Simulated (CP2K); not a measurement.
# A workflow on [SiH3]− (SMILES [SiH3-])

We compute energy and forces (MNDO), then energy and gradient, then energy and forces, then energy and gradient, then energy and forces, then energy and forces of [SiH3]−. 

Program for the calculation: CP2K 2026.2.

5 further runs of the same task are left out: 3 that didn't finish, 2 set aside as unsound or not needed.

## Step 1: The molecule

[SiH3]−: 4 atoms, total charge -1, spin state singlet. As SMILES, `[SiH3-]`. One bond was lengthened or shortened from a relaxed shape.

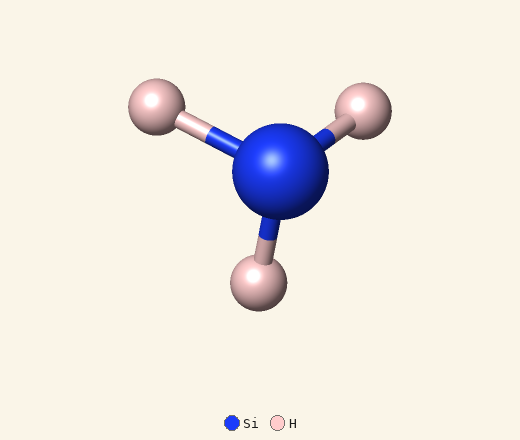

The structure, seen from a chosen angle (silicon blue, hydrogen pink).

## Step 2: Energy and gradient at MNDO (run 1)

The input, molecule.xyz:

```xyz
4

Si     0.418916     0.025612    -0.360007
H      0.305816     0.698612     1.026793
H     -0.419284    -1.207388     0.047693
H     -0.667800     0.712200    -0.891800
```

The input, calc.inp:

```
&FORCE_EVAL
  METHOD QS
  &DFT
    CHARGE -1
    MULTIPLICITY 1
    # Quickstep
    &QS
      METHOD MNDO
      EPS_DEFAULT 1.0E-10
      &SE
        &COULOMB
          CUTOFF [angstrom] 50
          RC_RANGE [angstrom] 0
        &END COULOMB
        &EXCHANGE
          CUTOFF [angstrom] 50
          RC_RANGE [angstrom] 0
        &END EXCHANGE
      &END SE
    &END QS
    # isolated system
    &POISSON
      PERIODIC NONE
      POISSON_SOLVER ANALYTIC
    &END POISSON
    # SCF settings
    &SCF
      SCF_GUESS ATOMIC
      EPS_SCF 1.0E-07
      MAX_SCF 100
      ADDED_MOS 2
      &DIAGONALIZATION
        ALGORITHM STANDARD
      &END DIAGONALIZATION
      &MIXING
        METHOD DIRECT_P_MIXING
        ALPHA 0.4
      &END MIXING
    &END SCF
    &PRINT
      &MOMENTS
        PERIODIC F
        REFERENCE COM
        MAX_MOMENT 1
      &END MOMENTS
      &MO ON
        ENERGIES T
        OCCUPATION_NUMBERS T
        NDIGITS 6
        &EACH
          QS_SCF 0
        &END EACH
        ADD_LAST NUMERIC
      &END MO
      &HIRSHFELD OFF
      &END HIRSHFELD
    &END PRINT
  &END DFT
  # atoms, cell and kinds
  &SUBSYS
    &CELL
      ABC [angstrom] 11.1 11.9 11.9
      PERIODIC NONE
    &END CELL
    &TOPOLOGY
      COORD_FILE_NAME molecule.xyz
      COORD_FILE_FORMAT XYZ
      &CENTER_COORDINATES
      &END CENTER_COORDINATES
    &END TOPOLOGY
  &END SUBSYS
  &PRINT
    &FORCES ON
    &END FORCES
  &END PRINT
&END FORCE_EVAL

&GLOBAL
  PROJECT calc
  RUN_TYPE ENERGY_FORCE
  PRINT_LEVEL MEDIUM
&END GLOBAL
```

On the command line:

```console
$ OMP_NUM_THREADS=1 cp2k.psmp -i calc.inp -o calc.out
```

What it wrote, shortened:

```text
CP2K| version string:                                       CP2K version 2026.2
[...]
 GLOBAL| Method name                                                        CP2K
[...]
 GLOBAL| Run type                                                   ENERGY_FORCE
[...]
                             - Atoms:                                          4
[...]
                             - Spherical basis functions:                      7
[...]
 Number of electrons:                                                          8
[...]
     1 P_Mix/Diag. 0.40E+00    0.0     0.75579314        -3.4198737906 -3.42E+00
[...]
    17 DIIS/Diag.  0.61E-07    0.0     0.00000010        -4.6947231433 -8.35E-14
  *** SCF run converged in    17 steps ***
  Core-core repulsion energy [eV]:                            110.48970313225036
  Core Hamiltonian energy [eV]:                              -181.68174959876427
  Two-electron integral energy [eV]:                         -113.11573417106034
  Electronic energy [eV]:                                    -238.23961668429442
  Total energy [eV]:                                         -127.74991355204408
  Atomic reference energy [eV]:                               130.03655402632668
  Heat of formation [kcal/mol]:                                52.73118620943215
[...]
 SE_DIPOLE| Moment [Debye]         -0.58878320      -0.21167887       0.84766954
 SE_DIPOLE| Derivative [a.u.]       0.00000000       0.00000000       0.00000000
 ENERGY| Total FORCE_EVAL ( QS ) energy [hartree]             -4.694723143279765
 FORCES| Atomic forces [hartree/bohr]
 FORCES|   Atom     x               y               z               |f|
 FORCES|      1 -2.18911843E-02 -1.46316941E-02  4.46781251E-02   5.18598620E-02
 FORCES|      2  7.61431008E-03 -1.19876142E-02 -2.55171107E-02   2.92028004E-02
 FORCES|      3  1.96098575E-02  1.95389208E-02 -9.32753582E-03   2.92116220E-02
 FORCES|      4 -5.33298321E-03  7.08038742E-03 -9.83347852E-03   1.32389537E-02
 FORCES| Sum    -5.55111512E-17  5.55111512E-17  5.55111512E-17
 FORCES| Total atomic force                                       9.61481343E-17
[...]
```

Wall time 1.2 s (1 thread of Intel Xeon Platinum 8259CL at 2.50GHz (Skylake/Cascade Lake), shared host); peak memory 0.18 GiB.

## Step 3: Energy and forces at MNDO (run 2)

The input, molecule.xyz:

```xyz
4

Si     0.479302    -0.012540    -0.330456
H      0.366202     0.660460     1.056344
H     -0.358898    -1.245540     0.077244
H     -0.667800     0.712200    -0.891800
```

The input, molecule.inp:

```
&global
 project_name molecule
 run_type ENERGY_FORCE
 print_level MEDIUM
&end global
&force_eval
 method QUICKSTEP
 &dft
  charge -1
  multiplicity 1
  &qs
   method MNDO
   eps_default 1.0E-10
   &se
    &coulomb
     cutoff [angstrom] 50
     rc_range [angstrom] 0
    &end coulomb
    &exchange
     cutoff [angstrom] 50
     rc_range [angstrom] 0
    &end exchange
   &end se
  &end qs
  &poisson
   periodic NONE
   poisson_solver ANALYTIC
  &end poisson
  &scf
   scf_guess ATOMIC
   eps_scf 1.0E-07
   max_scf 100
   added_mos 2
   &diagonalization
    algorithm STANDARD
   &end diagonalization
   &mixing
    method DIRECT_P_MIXING
    alpha 0.4
   &end mixing
  &end scf
  &print
   &moments
    periodic F
    reference COM
    max_moment 1
   &end moments
   &mo ON
    energies T
    occupation_numbers T
    ndigits 6
    &each
     qs_scf 0
    &end each
    add_last NUMERIC
   &end mo
   &hirshfeld OFF
   &end hirshfeld
  &end print
 &end dft
 &subsys
  &cell
   abc [angstrom] 11.1 12 11.9
   periodic NONE
  &end cell
  &topology
   coord_file_name molecule.xyz
   coord_file_format XYZ
   &center_coordinates
   &end center_coordinates
  &end topology
 &end subsys
 &print
  &forces ON
  &end forces
 &end print
&end force_eval
```

On the command line:

```console
$ OMP_NUM_THREADS=1 cp2k.psmp -i molecule.inp > molecule.out 2>&1
```

What it wrote, shortened:

```text
CP2K| version string:                                       CP2K version 2026.2
[...]
 GLOBAL| Method name                                                        CP2K
[...]
 GLOBAL| Run type                                                   ENERGY_FORCE
[...]
                             - Atoms:                                          4
[...]
                             - Spherical basis functions:                      7
[...]
 Number of electrons:                                                          8
[...]
     1 P_Mix/Diag. 0.40E+00    0.0     0.75112672        -3.4364833526 -3.44E+00
[...]
    21 DIIS/Diag.  0.54E-07    0.0     0.00000008        -4.6945464673 -2.40E-14
  *** SCF run converged in    21 steps ***
  Core-core repulsion energy [eV]:                            108.91970211579584
  Core Hamiltonian energy [eV]:                              -181.06459046962610
  Two-electron integral energy [eV]:                         -111.20043520091953
  Electronic energy [eV]:                                    -236.66480807008585
  Total energy [eV]:                                         -127.74510595429000
  Atomic reference energy [eV]:                               130.03655402632668
  Heat of formation [kcal/mol]:                                52.84205205618028
[...]
 SE_DIPOLE| Moment [Debye]         -0.81899398      -0.06268658       0.72811444
 SE_DIPOLE| Derivative [a.u.]       0.00000000       0.00000000       0.00000000
 ENERGY| Total FORCE_EVAL ( QS ) energy [hartree]             -4.694546467305505
 FORCES| Atomic forces [hartree/bohr]
 FORCES|   Atom     x               y               z               |f|
 FORCES|      1 -3.98719669E-02 -3.26349350E-03  3.58635826E-02   5.37272807E-02
 FORCES|      2  7.24818051E-03 -1.22004290E-02 -2.64405797E-02   3.00081796E-02
 FORCES|      3  1.96901984E-02  2.04995284E-02 -9.64814562E-03   3.00170167E-02
 FORCES|      4  1.29335880E-02 -5.03560591E-03  2.25142775E-04   1.38811280E-02
 FORCES| Sum     4.85722573E-17  2.77555756E-17  2.77555756E-17
 FORCES| Total atomic force                                       6.24500451E-17
[...]
```

Wall time 1.3 s (1 thread of Intel Xeon Platinum 8259CL at 2.50GHz (Skylake/Cascade Lake), shared host); peak memory 0.19 GiB.

## Step 4: Energy and forces at MNDO (run 3)

The input, molecule.xyz:

```xyz
4

Si     0.539688    -0.050692    -0.300906
H      0.426588     0.622308     1.085894
H     -0.298512    -1.283692     0.106794
H     -0.667800     0.712200    -0.891800
```

The input, qs.inp:

```
&global
    project_name qs
    run_type ENERGY_FORCE
    print_level MEDIUM
&end
&force_eval
    method QUICKSTEP
    &dft
        charge -1
        multiplicity 1
        &qs
            method MNDO
            eps_default 1.0E-10
            &se
                &coulomb
                    cutoff [angstrom] 50
                    rc_range [angstrom] 0
                &end
                &exchange
                    cutoff [angstrom] 50
                    rc_range [angstrom] 0
                &end
            &end
        &end
        &poisson
            periodic NONE
            poisson_solver ANALYTIC
        &end
        &scf
            scf_guess ATOMIC
            eps_scf 1.0E-07
            max_scf 100
            added_mos 2
            &diagonalization
                algorithm STANDARD
            &end
            &mixing
                method DIRECT_P_MIXING
                alpha 0.4
            &end
        &end
        &print
            &moments
                periodic F
                reference COM
                max_moment 1
            &end
            &mo ON
                energies T
                occupation_numbers T
                ndigits 6
                &each
                    qs_scf 0
                &end
                add_last NUMERIC
            &end
            &hirshfeld OFF
            &end
        &end
    &end
    &subsys
        &cell
            abc [angstrom] 11.2 12 12
            periodic NONE
        &end
        &topology
            coord_file_name molecule.xyz
            coord_file_format XYZ
            &center_coordinates
            &end
        &end
    &end
    &print
        &forces ON
        &end
    &end
&end
```

On the command line:

```console
$ OMP_NUM_THREADS=1 cp2k.psmp qs.inp > qs.out
```

What it wrote, shortened:

```text
CP2K| version string:                                       CP2K version 2026.2
[...]
 GLOBAL| Method name                                                        CP2K
[...]
 GLOBAL| Run type                                                   ENERGY_FORCE
[...]
                             - Atoms:                                          4
[...]
                             - Spherical basis functions:                      7
[...]
 Number of electrons:                                                          8
[...]
     1 P_Mix/Diag. 0.40E+00    0.0     0.74611800        -3.4500678836 -3.45E+00
[...]
    15 DIIS/Diag.  0.29E-08    0.0     0.00000007        -4.6913295042 -3.55E-15
  *** SCF run converged in    15 steps ***
  Core-core repulsion energy [eV]:                            107.46855465668131
  Core Hamiltonian energy [eV]:                              -180.39032233601321
  Two-electron integral energy [eV]:                         -109.47160051608535
  Electronic energy [eV]:                                    -235.12612259405589
  Total energy [eV]:                                         -127.65756793737458
  Atomic reference energy [eV]:                               130.03655402632668
  Heat of formation [kcal/mol]:                                54.86072684230727
[...]
 SE_DIPOLE| Moment [Debye]         -1.07452248       0.10098757       0.59872890
 SE_DIPOLE| Derivative [a.u.]       0.00000000       0.00000000       0.00000000
 ENERGY| Total FORCE_EVAL ( QS ) energy [hartree]             -4.691329504236764
 FORCES| Atomic forces [hartree/bohr]
 FORCES|   Atom     x               y               z               |f|
 FORCES|      1 -5.28858213E-02  4.96999162E-03  2.94730848E-02   6.07476225E-02
 FORCES|      2  6.86819073E-03 -1.23931835E-02 -2.73028887E-02   3.07605392E-02
 FORCES|      3  1.97317107E-02  2.14146079E-02 -9.94131041E-03   3.07693921E-02
 FORCES|      4  2.62859199E-02 -1.39914160E-02  7.77111433E-03   3.07749821E-02
 FORCES| Sum     0.00000000E+00 -8.32667268E-17  5.55111512E-17
 FORCES| Total atomic force                                       1.00074151E-16
[...]
```

Wall time 1.1 s (1 thread of Intel Xeon Platinum 8259CL at 2.50GHz (Skylake/Cascade Lake), shared host); peak memory 0.18 GiB.

(Continued in part 2 of 2.)
